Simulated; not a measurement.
Single-point calculation, with input and output: TmC (part 1 of 3)

TmC (Pm-3m, 2 atoms in the cell), computed with DFT, PBE, paw_fr, spin-orbit coupling, Ueff = 6 eV on Tm f.

The structure was built on a prototype by a generator; it need not be a known phase. The run did not end well. Figures and captions count atoms from 1; the log counts them from 0 in places.

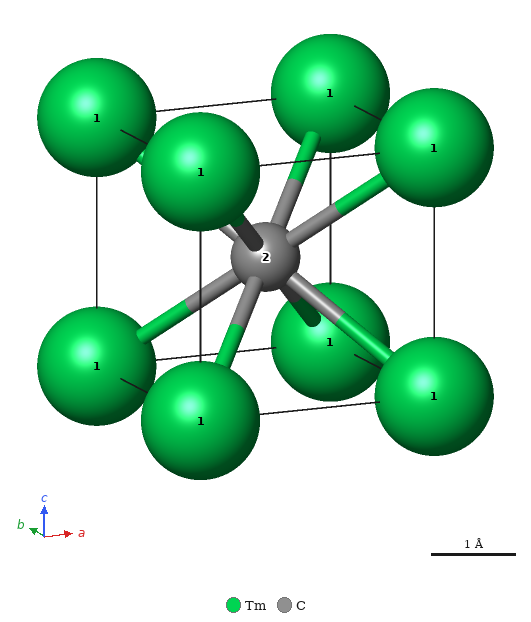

*The structure (ball-and-stick view of the cell of the calculation, seen slightly off an axis; atoms are numbered from 1 in the order of the input). An atom can appear more than once, as a periodic image.*

The input
```yaml
crystal:
  lattice:
    - [3.064085724, 0.0, 0.0]
    - [0.0, 3.064085724, 0.0]
    - [0.0, 0.0, 3.064085724]
  atoms:
    - { symbol: Tm, position: [0.0, 0.0, 0.0], spin: 2.0, spin_axis: [0, 0, 1] }
    - { symbol: C, position: [0.5, 0.5, 0.5] }
basis:
  ecutwfc: 420
  ecutrho_ratio: 4
kpoints:
  mp_grid: { grid: [10, 10, 10] }
hamiltonian:
  xc: pbe
  hubbard: { sites: [{ species: Tm, l: f, u_eff: 6.0 }] }
  pseudopotentials: { kind: paw_fr }
scf:
  occupations: { method: gaussian, width: 0.05 }
output:
  forces: true
  stress: true
magnetization:
  noncollinear: true
  spin_orbit: true
```

Run on 2 threads of Intel Xeon (Granite Rapids), 32 GiB of memory available, shared host.

Command:
```bash
dft run input.yaml --threads 2 --pin off --max-ram 2662MiB --backend cpu --events-out ev --progress --plain --runs-dir out
```

Log
```
Warning: output.stress: scf.convergence.dr2_threshold = 1e-7 eV (the SCF's general default) is looser than the 2e-10 eV advised for a printed stress (1e-10 eV for each atom of the cell: 2). What an SCF threshold leaves in a stress goes as its square root, and in the free energy as the threshold itself, and one threshold admits the most on a small cell: of the crystals measured, under no hybrid functional and no lock of the moments, on runs that ended without the residual-converged pass, on stresses that held no estimate of that error, the worst erred by over 100 MPa in a component at 1e-7 eV an atom and by under 5 at 1e-10. Set scf.convergence.dr2_threshold to 2e-10 eV or tighter. The threshold is an SCF's pass mark: one that does not reach it within its budget of iterations ends unconverged, or closes short of it on a stop that the run arms, and scf.convergence.dr2_threshold's page says what that costs each kind of run
Tm: projections on atomic orbitals take those of the free atom [Kr 4d10] 4f13 5s2 5p6 5d0 6s2, of charge +0.00 (hamiltonian.pseudopotentials.projection_atoms); the dataset's partial waves leave at most 2.3e-4 of an orbital's norm unspanned inside its sphere
C: projections on atomic orbitals take those of the free atom [He] 2s2 2p2, of charge +0.00 (hamiltonian.pseudopotentials.projection_atoms); the dataset's partial waves leave at most 1.6e-13 of an orbital's norm unspanned inside its sphere
Engine: dft, x86_64-unknown-linux-gnu
Pseudopotentials: kind: paw_fr
Pseudopotential: Tm, paw_fr, valence charge 23, recommended cutoff 420 eV (normal), Tm.paw#standard-fr
Pseudopotential: C, paw_fr, valence charge 4, recommended cutoff 420 eV (normal), C.paw#standard-fr
Functional definition: PBE
  parameter kappa = 0.804
  parameter beta = 0.06672455060314922
  exchange = pbe_x(kappa = kappa, mu = beta*pi^2/3)
  correlation = pbe_c(beta = beta)
Crystal: 2 atoms, lattice volume = 28.768 Å³
Basis set: ecut = 420 eV, 587 PW (Γ), exchange–correlation on 48×48×48 points (8 copies of the dense FFT grid, shifted against one another)
Bands: 36, of which v1, the nominal top of the filled ones, is band 27 counted from 1 (26 counted from 0)
Symmetry: 8 space group operations + 8 with time reversal
Magnetic group: BNS 123.345 (UNI 1005), of the structure as read, at distance tolerance 3.1e-5 Å
k-points: 126 of 1000 (time reversal used)
Projection manifold: j_resolved (fully-relativistic pseudo-atomic orbitals)
Non-local potential: Tm, projectors of the file, l = 0: 3, l = 1: 4, l = 2: 4, l = 3: 6
Non-local potential: C, projectors of the file, l = 0: 2, l = 1: 4, l = 2: 2
PAW form: soft (Blöchl's): semilocal exchange-correlation on the pseudo side does not see the compensation charge
PAW one-centre angular grid: Tm, 590 points (default); XC on 64 Gauss nodes
PAW one-centre angular grid: C, 110 points (default); XC on 64 Gauss nodes
Initial density: superposition of atomic densities (chi_scale 0.1, normalization cell, long waves kept (reshape's long-wave potential 0.00 eV rms))
Starting moments: Σ|m| = 2 μB on 1 of 2 sites
Initial wavefunctions: pseudopotential atomic-orbital guess
Functional: x = pbe(κ = 0.804, μ = 0.2195149727645171), c = pbe(β = 0.06672455060314922)
```

The run behind this (2 atoms in its input) was stopped at its time limit after 70 s of wall time on 2 threads of Intel Xeon 6975P-C (Granite Rapids). The machine was shared with other jobs. The program was a development build.
